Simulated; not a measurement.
# Simulated STM of Pt(100)-(2x1)-Au surface alloy

Wanted: filled- and empty-state images of Pt(100)-(2x1)-Au surface alloy.

Calculated with an electronic-structure code; plane-wave DFT, PBE-D3(BJ), built-in PAW, in the first sound run; inputs show where later runs differ.

## (1) Set-up

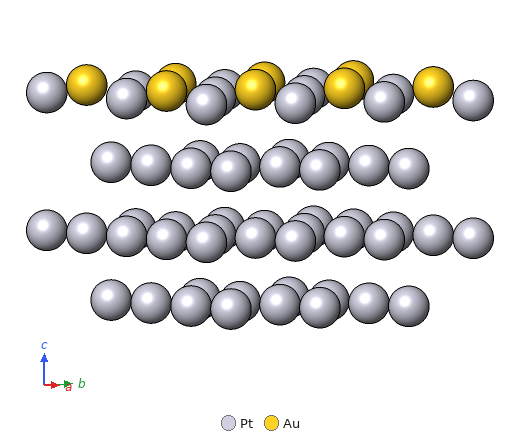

Start, viewed from the side, with the c axis up; platinum light grey, gold yellow. 2×3×1 cells are drawn. Some periodic images of atoms are drawn too.

The cell holds 8 atoms: 7 Pt and 1 Au. Its edges and angles: a = 5.544 Å, b = 2.772 Å, c = 23.180 Å, α = 90.0°, β = 90.0°, γ = 90.0°. Vacuum lies along c.

Structure file:

```cif
data_structure
_symmetry_space_group_name_H-M 'P 1'
_symmetry_Int_Tables_number 1
_cell_length_a 5.5437
_cell_length_b 2.7719
_cell_length_c 23.1800
_cell_angle_alpha 90.000
_cell_angle_beta 90.000
_cell_angle_gamma 90.000
_cell_volume 356.19
loop_
_atom_site_label
_atom_site_type_symbol
_atom_site_fract_x
_atom_site_fract_y
_atom_site_fract_z
_atom_site_occupancy
Pt1 Pt 0.25000 0.50000 0.36670 1
Pt2 Pt 0.75000 0.50000 0.36670 1
Pt3 Pt 0.00000 0.00000 0.45125 1
Pt4 Pt 0.50000 0.00000 0.45125 1
Pt5 Pt 0.25000 0.50000 0.53581 1
Pt6 Pt 0.75000 0.50000 0.53581 1
Pt7 Pt 0.00000 0.00000 0.62036 1
Au8 Au 0.50000 0.00000 0.63330 1
```

## (2) Relaxation

The structure is relaxed first, because levels and dipoles at a surface follow the positions of the outer atoms.

File input.yaml:

```yaml
crystal:
  lattice:
    - [5.5437171645, 0.0, 0.0]
    - [0.0, 2.7718585823, 0.0]
    - [0.0, 0.0, 23.18]
  atoms:
    - { symbol: Pt, position: [0.25, 0.5, 0.3666954271] }
    - { symbol: Pt, position: [0.75, 0.5, 0.3666954271] }
    - { symbol: Pt, position: [0.0, 0.0, 0.4512510785] }
    - { symbol: Pt, position: [0.5, 0.0, 0.4512510785] }
    - { symbol: Pt, position: [0.25, 0.5, 0.5358067299] }
    - { symbol: Pt, position: [0.75, 0.5, 0.5358067299] }
    - { symbol: Pt, position: [0.0, 0.0, 0.6203623814] }
    - { symbol: Au, position: [0.5, 0.0, 0.6333045729] }
kpoints:
  mp_grid: { grid: [5, 10, 1] }
hamiltonian:
  xc: pbe
  dispersion: d3bj
scf:
  occupations: { method: fermi_dirac, width: 0.1 }
  convergence: { dr2_threshold: 1.0e-08 }
efield:
  axis: 3
  dipole_correction: true
  ramp_position: 0.97
  ramp_width: 0.06
relax:
  f_tol: 0.015
  max_steps: 90
  constraints: [{ sites: [0, 1, 2, 3] }]
output:
  write_potential: true
  write_density: true
  volumetric_format: npy
```

Run with:

```bash
$ dft run input.yaml --threads 4 --pin off --max-ram 6144MiB --backend cpu --events-out ev --progress --plain --runs-dir out
```

Then come: band densities for the images; another functional: hamiltonian.xc = "r2scan"; another functional: hamiltonian.xc = "lda"; A changed input; varying the input. Settings of the main run: cutoff 420 eV, 12×22×1 k-mesh, Fermi-Dirac occupations, smearing width 0.05 eV, surface Pt(100)-(2x1)-Au surface alloy, biases (-0.2, -0.7, -1.5, 0.2, 0.7, 1.5) V, heights (3, 4.5) Å, PAW set soft 2.

What does the calculation give for the empty states, sample bias +0.2 V, setpoint the mean density at 4.5 Å; and empty states, sample bias +1.5 V, setpoint the mean density at 3 Å?

An odd count of 145 valence electrons without spin polarisation leaves states at the Fermi level. The bright spots lie over Au in the filled states and over Au in the empty states, with corrugations from 0.057 to 0.26 Å. Between 3 and 5 Å the density falls as exp(−2κz) with κ from 1.15 to 1.33 Å⁻¹, so the current drops by a factor of 9.9 to 14 per ångström.

| Property | Result |
| --- | --- |
| work function | 5.48 eV |
| filled states, sample bias -0.2 V, setpoint the mean density at 3 Å | corrugation 0.21 Å, highest over Au |
| filled states, sample bias -0.2 V, setpoint the mean density at 4.5 Å | corrugation 0.098 Å, highest over Au |
| filled states, sample bias -0.7 V, setpoint the mean density at 3 Å | corrugation 0.18 Å, highest over Au |
| filled states, sample bias -0.7 V, setpoint the mean density at 4.5 Å | corrugation 0.059 Å, highest over Au |
| filled states, sample bias -1.5 V, setpoint the mean density at 3 Å | corrugation 0.17 Å, highest over Au |
| filled states, sample bias -1.5 V, setpoint the mean density at 4.5 Å | corrugation 0.061 Å, highest over Au |
| empty states, sample bias +0.2 V, setpoint the mean density at 3 Å | corrugation 0.17 Å, highest over Au |
| empty states, sample bias +0.2 V, setpoint the mean density at 4.5 Å | corrugation 0.057 Å, highest over Au |
| empty states, sample bias +0.7 V, setpoint the mean density at 3 Å | corrugation 0.21 Å, highest over Au |
| empty states, sample bias +0.7 V, setpoint the mean density at 4.5 Å | corrugation 0.083 Å, highest over Au |
| empty states, sample bias +1.5 V, setpoint the mean density at 3 Å | corrugation 0.26 Å, highest over Au |
| empty states, sample bias +1.5 V, setpoint the mean density at 4.5 Å | corrugation 0.14 Å, highest over Au |

The Tersoff-Hamann model takes an s-wave tip and leaves out forces between tip and sample. The in-plane cell was held at the value typed in, not relaxed. Spin-orbit coupling is left out, which matters for the bands of elements this heavy.

Wall times in the study that this comes from, which may hold more runs than are used here (Pt7Au, 8 atoms), all on 4 threads of Arm Neoverse V1, shared host:

| run | level | k-mesh | cutoff | wall time |
| --- | --- | --- | --- | --- |
| relaxation of atoms | PBE-D3(BJ) | 5×10×1 | 420 eV | 65 s |
| SCF and DOS | PBE-D3(BJ) | 12×22×1 | 420 eV | 2.1 min |
| SCF | r2SCAN | 12×22×1 | 500 eV | 6 min |
| SCF | LDA | 12×22×1 | 420 eV | 2.1 min |
| SCF (altered settings) | PBE-D3(BJ) | 3×6×1 | 420 eV | 13 s |
| SCF (altered settings) | PBE-D3(BJ) | 12×22×1 | 420 eV | 2.6 min |

[Logs are printed without paths, hosts, clocks, repeated set-up lines and the standing remarks that a program may print on its own settings, such as how far it seeks lower states.]

[Hosts, paths, dates, database ids (printed as entryN), source tags and the programs' standing remarks are cut or masked in the printed files.]
